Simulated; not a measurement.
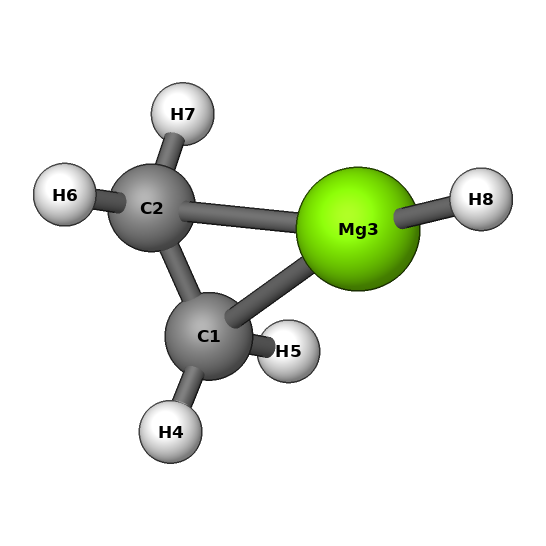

The questions are on Mulliken charges. The species has charge +1 and is a spin singlet. The geometry was computed by an optimisation with PBE0-D4/def2-TZVP. No frequency run is at hand to confirm it as a minimum. Properties computed with RKS PBE0-D4/def2-TZVP.

**Which atom carries the highest charge (most positive or least negative)?**

Mg3 (0.61 e).

**And the lowest?**

C1, C2 (−0.29 e).

Give the Mulliken charges atom by atom.

```tsv
atom	value (e)
C1	−0.29
C2	−0.29
Mg3	0.61
H4	0.24
H5	0.24
H6	0.24
H7	0.24
H8	0.01
```

Mulliken values depend strongly on the basis set and can even reverse the polarity of a bond.

Time and hardware: the PBE0-D4/def2-TZVP relaxation behind this (8 atoms in its input) took 16 s on 2 threads of Arm Neoverse V2. The host was shared with other jobs. The program was a development build.
